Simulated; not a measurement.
**Molecular dynamics, with input and output: AlNH₄ClF (part 1 of 4)**

AlNH₄ClF, computed with RHF/def2-SVP.

It belongs to a series of runs on one base structure; here: dynamics from the highest image of the converged band. Figures and captions count atoms from 1; the log counts them from 0 in places.

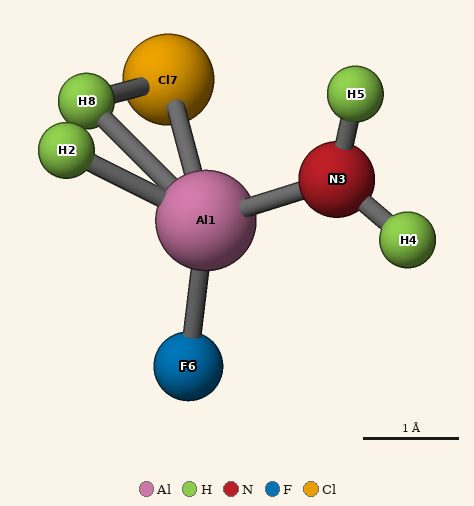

Fig. 1: The starting structure (ball-and-stick view, seen at a tilt; atoms are numbered from 1 in the order of the input). Sticks mark near contacts. Bond lengths as drawn: Al–Cl 2.43 Å, Al–F 1.65 Å, Al–H 1.67 to 1.92 Å, Al–N 1.76 Å, Cl–H 1.47 Å and H–N 1.00 Å.

## The input
```yaml
crystal:
  periodic: [false, false, false]
  atoms:
    - { symbol: Al, position_ang: [0.12397, 0.211456, 0.037449] }
    - { symbol: H, position_ang: [0.252109, -0.035372, 1.686951] }
    - { symbol: "N", position_ang: [1.554085, -0.022054, -0.953194] }
    - { symbol: H, position_ang: [1.516256, -0.331411, -1.905731] }
    - { symbol: H, position_ang: [2.500645, 0.176893, -0.694873] }
    - { symbol: F, position_ang: [-1.378742, -0.164253, -0.533397] }
    - { symbol: Cl, position_ang: [-0.072462, 2.419553, 1.042974] }
    - { symbol: H, position_ang: [0.106538, 1.125588, 1.722823] }
basis:
  gaussian: { orbitals: def2-SVP }
hamiltonian:
  xc: hf
md:
  timestep: 0.5
  n_steps: 200
  ensemble: nve
  temperature: 100.0
  initial_velocities: maxwell_boltzmann
  seed: 7199
```

Hardware: 1 thread of Arm Neoverse V1, 24 GiB of memory available, shared host.

Command:
```bash
dft run input.yaml --threads 1 --pin off --max-ram 2048MiB --backend cpu --events-out ev --progress --plain --runs-dir out
```

## The program's output
```
Engine: dft, aarch64-unknown-linux-gnu
Functional definition: HF
  exchange = exact_x
  correlation = 0
854 factors; integrals over basis functions are off by at most 4.2e-4 eV
mean field evaluation 1: about -23326.8181 eV, gradient 4.2e1 eV
mean field evaluation 2: about -23326.8600 eV, gradient 4.2e1 eV
mean field evaluation 4: about -23330.4303 eV, gradient 2.3e0 eV
mean field evaluation 8: about -23330.4593 eV, gradient 1.8e-1 eV
mean field -23330.45937687 eV, -857.3785681468 hartree, gradient 3.6e-5 eV, S^2 0.000000; 0 other end points of the search recorded, 0 dependent functions left out
the calculation of the forces begins
reference -23330.45937687 eV, -857.3785681468 hartree; 25, 25 occupied and 59, 59 virtual orbitals, 854 factors
md step     0: t =     0.00 fs  T =   100.0 K  F+E_penalty+E_count = -23330.45937687 eV  E_kin = 0.077556 eV  conserved = -23330.38182087 eV  (35 SCF iters)
these checks for a lower state are left out or cut short: starts, cluster_reference, orbital_swaps, neighbouring_geometries, increment
854 factors; integrals over basis functions are off by at most 4.1e-4 eV
mean field evaluation 16: about -23330.4585 eV, gradient 1.1e-3 eV
mean field -23330.45849129 eV, -857.3785356023 hartree, gradient 1.7e-5 eV, S^2 0.000000; 0 other end points of the search recorded, 0 dependent functions left out
the calculation of the forces begins
reference -23330.45849129 eV, -857.3785356023 hartree; 25, 25 occupied and 59, 59 virtual orbitals, 854 factors
md step     1: t =     0.50 fs  T =    98.9 K  F+E_penalty+E_count = -23330.45849129 eV  E_kin = 0.076687 eV  conserved = -23330.38180448 eV  (26 SCF iters)
[... from here on the SCF iterations and repeated set-up lines of each step are left out, up to the last step ...]
md step     2: t =     1.00 fs  T =    96.3 K  F+E_penalty+E_count = -23330.45642510 eV  E_kin = 0.074653 eV  conserved = -23330.38177215 eV  (26 SCF iters)
md step     3: t =     1.50 fs  T =    92.7 K  F+E_penalty+E_count = -23330.45366079 eV  E_kin = 0.071922 eV  conserved = -23330.38173840 eV  (26 SCF iters)
md step     4: t =     2.00 fs  T =    89.0 K  F+E_penalty+E_count = -23330.45070922 eV  E_kin = 0.068991 eV  conserved = -23330.38171779 eV  (27 SCF iters)
md step     5: t =     2.50 fs  T =    85.3 K  F+E_penalty+E_count = -23330.44788798 eV  E_kin = 0.066171 eV  conserved = -23330.38171671 eV  (27 SCF iters)
md step     6: t =     3.00 fs  T =    81.9 K  F+E_penalty+E_count = -23330.44522385 eV  E_kin = 0.063494 eV  conserved = -23330.38172994 eV  (27 SCF iters)
md step     7: t =     3.50 fs  T =    78.4 K  F+E_penalty+E_count = -23330.44253006 eV  E_kin = 0.060786 eV  conserved = -23330.38174454 eV  (27 SCF iters)
md step     8: t =     4.00 fs  T =    74.6 K  F+E_penalty+E_count = -23330.43960101 eV  E_kin = 0.057853 eV  conserved = -23330.38174803 eV  (28 SCF iters)
md step     9: t =     4.50 fs  T =    70.5 K  F+E_penalty+E_count = -23330.43640160 eV  E_kin = 0.054666 eV  conserved = -23330.38173536 eV  (28 SCF iters)
md step    10: t =     5.00 fs  T =    66.3 K  F+E_penalty+E_count = -23330.43314426 eV  E_kin = 0.051433 eV  conserved = -23330.38171091 eV  (27 SCF iters)
md step    11: t =     5.50 fs  T =    62.6 K  F+E_penalty+E_count = -23330.43022140 eV  E_kin = 0.048536 eV  conserved = -23330.38168541 eV  (27 SCF iters)
md step    12: t =     6.00 fs  T =    59.8 K  F+E_penalty+E_count = -23330.42803836 eV  E_kin = 0.046368 eV  conserved = -23330.38167046 eV  (27 SCF iters)
md step    13: t =     6.50 fs  T =    58.2 K  F+E_penalty+E_count = -23330.42683187 eV  E_kin = 0.045159 eV  conserved = -23330.38167332 eV  (27 SCF iters)
md step    14: t =     7.00 fs  T =    57.8 K  F+E_penalty+E_count = -23330.42655594 eV  E_kin = 0.044862 eV  conserved = -23330.38169392 eV  (26 SCF iters)
md step    15: t =     7.50 fs  T =    58.2 K  F+E_penalty+E_count = -23330.42688405 eV  E_kin = 0.045160 eV  conserved = -23330.38172455 eV  (27 SCF iters)
md step    16: t =     8.00 fs  T =    58.8 K  F+E_penalty+E_count = -23330.42733096 eV  E_kin = 0.045578 eV  conserved = -23330.38175270 eV  (26 SCF iters)
md step    17: t =     8.50 fs  T =    58.9 K  F+E_penalty+E_count = -23330.42745025 eV  E_kin = 0.045684 eV  conserved = -23330.38176597 eV  (26 SCF iters)
md step    18: t =     9.00 fs  T =    58.4 K  F+E_penalty+E_count = -23330.42702795 eV  E_kin = 0.045270 eV  conserved = -23330.38175788 eV  (26 SCF iters)
md step    19: t =     9.50 fs  T =    57.3 K  F+E_penalty+E_count = -23330.42618197 eV  E_kin = 0.044450 eV  conserved = -23330.38173162 eV  (27 SCF iters)
md step    20: t =    10.00 fs  T =    56.2 K  F+E_penalty+E_count = -23330.42531077 eV  E_kin = 0.043611 eV  conserved = -23330.38169949 eV  (27 SCF iters)
md step    21: t =    10.50 fs  T =    55.7 K  F+E_penalty+E_count = -23330.42490658 eV  E_kin = 0.043231 eV  conserved = -23330.38167589 eV  (26 SCF iters)
md step    22: t =    11.00 fs  T =    56.3 K  F+E_penalty+E_count = -23330.42533396 eV  E_kin = 0.043665 eV  conserved = -23330.38166923 eV  (26 SCF iters)
md step    23: t =    11.50 fs  T =    58.1 K  F+E_penalty+E_count = -23330.42670202 eV  E_kin = 0.045026 eV  conserved = -23330.38167650 eV  (28 SCF iters)
md step    24: t =    12.00 fs  T =    60.9 K  F+E_penalty+E_count = -23330.42890986 eV  E_kin = 0.047225 eV  conserved = -23330.38168520 eV  (26 SCF iters)
md step    25: t =    12.50 fs  T =    64.7 K  F+E_penalty+E_count = -23330.43183694 eV  E_kin = 0.050156 eV  conserved = -23330.38168089 eV  (36 SCF iters)
md step    26: t =    13.00 fs  T =    69.5 K  F+E_penalty+E_count = -23330.43556442 eV  E_kin = 0.053909 eV  conserved = -23330.38165532 eV  (27 SCF iters)
md step    27: t =    13.50 fs  T =    75.9 K  F+E_penalty+E_count = -23330.44050489 eV  E_kin = 0.058895 eV  conserved = -23330.38161002 eV  (27 SCF iters)
md step    28: t =    14.00 fs  T =    84.9 K  F+E_penalty+E_count = -23330.44738224 eV  E_kin = 0.065828 eV  conserved = -23330.38155471 eV  (27 SCF iters)
md step    29: t =    14.50 fs  T =    97.5 K  F+E_penalty+E_count = -23330.45708512 eV  E_kin = 0.075583 eV  conserved = -23330.38150242 eV  (27 SCF iters)
md step    30: t =    15.00 fs  T =   114.8 K  F+E_penalty+E_count = -23330.47046831 eV  E_kin = 0.089004 eV  conserved = -23330.38146473 eV  (27 SCF iters)
md step    31: t =    15.50 fs  T =   137.6 K  F+E_penalty+E_count = -23330.48817843 eV  E_kin = 0.106729 eV  conserved = -23330.38144928 eV  (28 SCF iters)
md step    32: t =    16.00 fs  T =   166.4 K  F+E_penalty+E_count = -23330.51054606 eV  E_kin = 0.129086 eV  conserved = -23330.38146054 eV  (28 SCF iters)
md step    33: t =    16.50 fs  T =   201.2 K  F+E_penalty+E_count = -23330.53753570 eV  E_kin = 0.156032 eV  conserved = -23330.38150327 eV  (27 SCF iters)
md step    34: t =    17.00 fs  T =   241.3 K  F+E_penalty+E_count = -23330.56870298 eV  E_kin = 0.187116 eV  conserved = -23330.38158687 eV  (35 SCF iters)
md step    35: t =    17.50 fs  T =   285.4 K  F+E_penalty+E_count = -23330.60310052 eV  E_kin = 0.221377 eV  conserved = -23330.38172386 eV  (35 SCF iters)
md step    36: t =    18.00 fs  T =   331.7 K  F+E_penalty+E_count = -23330.63915140 eV  E_kin = 0.257234 eV  conserved = -23330.38191692 eV  (33 SCF iters)
md step    37: t =    18.50 fs  T =   377.2 K  F+E_penalty+E_count = -23330.67468830 eV  E_kin = 0.292559 eV  conserved = -23330.38212882 eV  (33 SCF iters)
md step    38: t =    19.00 fs  T =   419.5 K  F+E_penalty+E_count = -23330.70757854 eV  E_kin = 0.325326 eV  conserved = -23330.38225282 eV  (34 SCF iters)
md step    39: t =    19.50 fs  T =   457.9 K  F+E_penalty+E_count = -23330.73728731 eV  E_kin = 0.355147 eV  conserved = -23330.38214014 eV  (33 SCF iters)
md step    40: t =    20.00 fs  T =   496.6 K  F+E_penalty+E_count = -23330.76685575 eV  E_kin = 0.385116 eV  conserved = -23330.38174013 eV  (34 SCF iters)
md step    41: t =    20.50 fs  T =   544.0 K  F+E_penalty+E_count = -23330.80321659 eV  E_kin = 0.421939 eV  conserved = -23330.38127746 eV  (34 SCF iters)
md step    42: t =    21.00 fs  T =   609.1 K  F+E_penalty+E_count = -23330.85358651 eV  E_kin = 0.472411 eV  conserved = -23330.38117508 eV  (34 SCF iters)
md step    43: t =    21.50 fs  T =   693.4 K  F+E_penalty+E_count = -23330.91939290 eV  E_kin = 0.537768 eV  conserved = -23330.38162508 eV  (27 SCF iters)
md step    44: t =    22.00 fs  T =   788.3 K  F+E_penalty+E_count = -23330.99370484 eV  E_kin = 0.611378 eV  conserved = -23330.38232646 eV  (34 SCF iters)
md step    45: t =    22.50 fs  T =   880.5 K  F+E_penalty+E_count = -23331.06565971 eV  E_kin = 0.682866 eV  conserved = -23330.38279349 eV  (34 SCF iters)
md step    46: t =    23.00 fs  T =   960.4 K  F+E_penalty+E_count = -23331.12766846 eV  E_kin = 0.744872 eV  conserved = -23330.38279675 eV  (34 SCF iters)
md step    47: t =    23.50 fs  T =  1027.2 K  F+E_penalty+E_count = -23331.17910919 eV  E_kin = 0.796671 eV  conserved = -23330.38243820 eV  (35 SCF iters)
md step    48: t =    24.00 fs  T =  1087.1 K  F+E_penalty+E_count = -23331.22508973 eV  E_kin = 0.843131 eV  conserved = -23330.38195914 eV  (37 SCF iters)
md step    49: t =    24.50 fs  T =  1149.2 K  F+E_penalty+E_count = -23331.27283445 eV  E_kin = 0.891255 eV  conserved = -23330.38157896 eV  (34 SCF iters)
md step    50: t =    25.00 fs  T =  1220.7 K  F+E_penalty+E_count = -23331.32818666 eV  E_kin = 0.946742 eV  conserved = -23330.38144427 eV  (34 SCF iters)
md step    51: t =    25.50 fs  T =  1304.3 K  F+E_penalty+E_count = -23331.39319787 eV  E_kin = 1.011569 eV  conserved = -23330.38162917 eV  (34 SCF iters)
md step    52: t =    26.00 fs  T =  1396.2 K  F+E_penalty+E_count = -23331.46495330 eV  E_kin = 1.082833 eV  conserved = -23330.38212005 eV  (34 SCF iters)
md step    53: t =    26.50 fs  T =  1486.9 K  F+E_penalty+E_count = -23331.53593267 eV  E_kin = 1.153174 eV  conserved = -23330.38275835 eV  (33 SCF iters)
md step    54: t =    27.00 fs  T =  1564.7 K  F+E_penalty+E_count = -23331.59670956 eV  E_kin = 1.213520 eV  conserved = -23330.38318991 eV  (33 SCF iters)
md step    55: t =    27.50 fs  T =  1622.7 K  F+E_penalty+E_count = -23331.64147209 eV  E_kin = 1.258489 eV  conserved = -23330.38298294 eV  (33 SCF iters)
md step    56: t =    28.00 fs  T =  1666.0 K  F+E_penalty+E_count = -23331.67415229 eV  E_kin = 1.292079 eV  conserved = -23330.38207308 eV  (34 SCF iters)
md step    57: t =    28.50 fs  T =  1711.6 K  F+E_penalty+E_count = -23331.70859991 eV  E_kin = 1.327424 eV  conserved = -23330.38117575 eV  (34 SCF iters)
md step    58: t =    29.00 fs  T =  1774.9 K  F+E_penalty+E_count = -23331.75780189 eV  E_kin = 1.376558 eV  conserved = -23330.38124373 eV  (34 SCF iters)
md step    59: t =    29.50 fs  T =  1854.6 K  F+E_penalty+E_count = -23331.82058480 eV  E_kin = 1.438340 eV  conserved = -23330.38224507 eV  (34 SCF iters)
md step    60: t =    30.00 fs  T =  1932.8 K  F+E_penalty+E_count = -23331.88218915 eV  E_kin = 1.499008 eV  conserved = -23330.38318106 eV  (34 SCF iters)
md step    61: t =    30.50 fs  T =  1992.2 K  F+E_penalty+E_count = -23331.92839204 eV  E_kin = 1.545063 eV  conserved = -23330.38332886 eV  (34 SCF iters)
md step    62: t =    31.00 fs  T =  2029.1 K  F+E_penalty+E_count = -23331.95643599 eV  E_kin = 1.573650 eV  conserved = -23330.38278562 eV  (34 SCF iters)
md step    63: t =    31.50 fs  T =  2053.2 K  F+E_penalty+E_count = -23331.97435847 eV  E_kin = 1.592346 eV  conserved = -23330.38201217 eV  (33 SCF iters)
md step    64: t =    32.00 fs  T =  2079.3 K  F+E_penalty+E_count = -23331.99406303 eV  E_kin = 1.612634 eV  conserved = -23330.38142909 eV  (35 SCF iters)
md step    65: t =    32.50 fs  T =  2119.1 K  F+E_penalty+E_count = -23332.02472710 eV  E_kin = 1.643471 eV  conserved = -23330.38125563 eV  (34 SCF iters)
md step    66: t =    33.00 fs  T =  2175.9 K  F+E_penalty+E_count = -23332.06909675 eV  E_kin = 1.687547 eV  conserved = -23330.38154960 eV  (34 SCF iters)
md step    67: t =    33.50 fs  T =  2243.9 K  F+E_penalty+E_count = -23332.12247934 eV  E_kin = 1.740253 eV  conserved = -23330.38222635 eV  (35 SCF iters)
md step    68: t =    34.00 fs  T =  2309.6 K  F+E_penalty+E_count = -23332.17424616 eV  E_kin = 1.791230 eV  conserved = -23330.38301599 eV  (34 SCF iters)
md step    69: t =    34.50 fs  T =  2358.2 K  F+E_penalty+E_count = -23332.21235159 eV  E_kin = 1.828911 eV  conserved = -23330.38344035 eV  (34 SCF iters)
md step    70: t =    35.00 fs  T =  2382.5 K  F+E_penalty+E_count = -23332.23078538 eV  E_kin = 1.847755 eV  conserved = -23330.38303034 eV  (36 SCF iters)
md step    71: t =    35.50 fs  T =  2390.9 K  F+E_penalty+E_count = -23332.23617966 eV  E_kin = 1.854280 eV  conserved = -23330.38189934 eV  (37 SCF iters)
md step    72: t =    36.00 fs  T =  2403.8 K  F+E_penalty+E_count = -23332.24532159 eV  E_kin = 1.864268 eV  conserved = -23330.38105351 eV  (37 SCF iters)
md step    73: t =    36.50 fs  T =  2435.7 K  F+E_penalty+E_count = -23332.27042689 eV  E_kin = 1.889005 eV  conserved = -23330.38142189 eV  (36 SCF iters)
md step    74: t =    37.00 fs  T =  2480.3 K  F+E_penalty+E_count = -23332.30622660 eV  E_kin = 1.923625 eV  conserved = -23330.38260200 eV  (37 SCF iters)
md step    75: t =    37.50 fs  T =  2516.9 K  F+E_penalty+E_count = -23332.33544022 eV  E_kin = 1.951994 eV  conserved = -23330.38344663 eV  (37 SCF iters)
md step    76: t =    38.00 fs  T =  2529.5 K  F+E_penalty+E_count = -23332.34520684 eV  E_kin = 1.961801 eV  conserved = -23330.38340633 eV  (38 SCF iters)
md step    77: t =    38.50 fs  T =  2518.1 K  F+E_penalty+E_count = -23332.33568738 eV  E_kin = 1.952927 eV  conserved = -23330.38276004 eV  (37 SCF iters)
md step    78: t =    39.00 fs  T =  2494.5 K  F+E_penalty+E_count = -23332.31661669 eV  E_kin = 1.934596 eV  conserved = -23330.38202073 eV  (38 SCF iters)
md step    79: t =    39.50 fs  T =  2473.1 K  F+E_penalty+E_count = -23332.29958780 eV  E_kin = 1.918034 eV  conserved = -23330.38155418 eV  (38 SCF iters)
md step    80: t =    40.00 fs  T =  2463.5 K  F+E_penalty+E_count = -23332.29208880 eV  E_kin = 1.910563 eV  conserved = -23330.38152599 eV  (37 SCF iters)
md step    81: t =    40.50 fs  T =  2466.2 K  F+E_penalty+E_count = -23332.29461622 eV  E_kin = 1.912659 eV  conserved = -23330.38195709 eV  (37 SCF iters)
md step    82: t =    41.00 fs  T =  2472.7 K  F+E_penalty+E_count = -23332.30040830 eV  E_kin = 1.917707 eV  conserved = -23330.38270106 eV  (37 SCF iters)
md step    83: t =    41.50 fs  T =  2468.6 K  F+E_penalty+E_count = -23332.29795773 eV  E_kin = 1.914554 eV  conserved = -23330.38340408 eV  (37 SCF iters)
md step    84: t =    42.00 fs  T =  2441.2 K  F+E_penalty+E_count = -23332.27686121 eV  E_kin = 1.893335 eV  conserved = -23330.38352592 eV  (38 SCF iters)
md step    85: t =    42.50 fs  T =  2389.5 K  F+E_penalty+E_count = -23332.23595591 eV  E_kin = 1.853224 eV  conserved = -23330.38273162 eV  (37 SCF iters)
md step    86: t =    43.00 fs  T =  2328.8 K  F+E_penalty+E_count = -23332.18761109 eV  E_kin = 1.806096 eV  conserved = -23330.38151475 eV  (38 SCF iters)
md step    87: t =    43.50 fs  T =  2280.6 K  F+E_penalty+E_count = -23332.14978772 eV  E_kin = 1.768728 eV  conserved = -23330.38105975 eV  (38 SCF iters)
md step    88: t =    44.00 fs  T =  2253.0 K  F+E_penalty+E_count = -23332.12915183 eV  E_kin = 1.747318 eV  conserved = -23330.38183404 eV  (37 SCF iters)
md step    89: t =    44.50 fs  T =  2232.8 K  F+E_penalty+E_count = -23332.11461455 eV  E_kin = 1.731685 eV  conserved = -23330.38292945 eV  (37 SCF iters)
md step    90: t =    45.00 fs  T =  2200.5 K  F+E_penalty+E_count = -23332.08992708 eV  E_kin = 1.706612 eV  conserved = -23330.38331540 eV  (36 SCF iters)
md step    91: t =    45.50 fs  T =  2148.0 K  F+E_penalty+E_count = -23332.04877984 eV  E_kin = 1.665914 eV  conserved = -23330.38286627 eV  (38 SCF iters)
md step    92: t =    46.00 fs  T =  2083.0 K  F+E_penalty+E_count = -23331.99751898 eV  E_kin = 1.615461 eV  conserved = -23330.38205772 eV  (37 SCF iters)
md step    93: t =    46.50 fs  T =  2020.6 K  F+E_penalty+E_count = -23331.94847619 eV  E_kin = 1.567106 eV  conserved = -23330.38137013 eV  (38 SCF iters)
md step    94: t =    47.00 fs  T =  1974.6 K  F+E_penalty+E_count = -23331.91246514 eV  E_kin = 1.531396 eV  conserved = -23330.38106869 eV  (37 SCF iters)
md step    95: t =    47.50 fs  T =  1950.9 K  F+E_penalty+E_count = -23331.89430347 eV  E_kin = 1.513068 eV  conserved = -23330.38123554 eV  (26 SCF iters)
md step    96: t =    48.00 fs  T =  1946.4 K  F+E_penalty+E_count = -23331.89134653 eV  E_kin = 1.509534 eV  conserved = -23330.38181297 eV  (26 SCF iters)
md step    97: t =    48.50 fs  T =  1949.5 K  F+E_penalty+E_count = -23331.89453108 eV  E_kin = 1.511962 eV  conserved = -23330.38256937 eV  (34 SCF iters)
md step    98: t =    49.00 fs  T =  1946.1 K  F+E_penalty+E_count = -23331.89233421 eV  E_kin = 1.509281 eV  conserved = -23330.38305281 eV  (34 SCF iters)
md step    99: t =    49.50 fs  T =  1927.9 K  F+E_penalty+E_count = -23331.87793008 eV  E_kin = 1.495176 eV  conserved = -23330.38275423 eV  (34 SCF iters)
md step   100: t =    50.00 fs  T =  1901.6 K  F+E_penalty+E_count = -23331.85648944 eV  E_kin = 1.474823 eV  conserved = -23330.38166606 eV  (33 SCF iters)
md step   101: t =    50.50 fs  T =  1887.2 K  F+E_penalty+E_count = -23331.84439248 eV  E_kin = 1.463670 eV  conserved = -23330.38072283 eV  (26 SCF iters)
md step   102: t =    51.00 fs  T =  1901.0 K  F+E_penalty+E_count = -23331.85529470 eV  E_kin = 1.474316 eV  conserved = -23330.38097902 eV  (26 SCF iters)
md step   103: t =    51.50 fs  T =  1938.2 K  F+E_penalty+E_count = -23331.88540113 eV  E_kin = 1.503211 eV  conserved = -23330.38219022 eV  (36 SCF iters)
md step   104: t =    52.00 fs  T =  1977.5 K  F+E_penalty+E_count = -23331.91685315 eV  E_kin = 1.533701 eV  conserved = -23330.38315223 eV  (36 SCF iters)
md step   105: t =    52.50 fs  T =  2000.6 K  F+E_penalty+E_count = -23331.93479196 eV  E_kin = 1.551593 eV  conserved = -23330.38319860 eV  (36 SCF iters)
md step   106: t =    53.00 fs  T =  2005.2 K  F+E_penalty+E_count = -23331.93773580 eV  E_kin = 1.555164 eV  conserved = -23330.38257200 eV  (36 SCF iters)
```

Time and hardware: the run behind this (8 atoms in its input) took 3.9 min (wall time) on one thread of Arm Neoverse V1. The machine was shared, so the time is rough. The program was a development build.
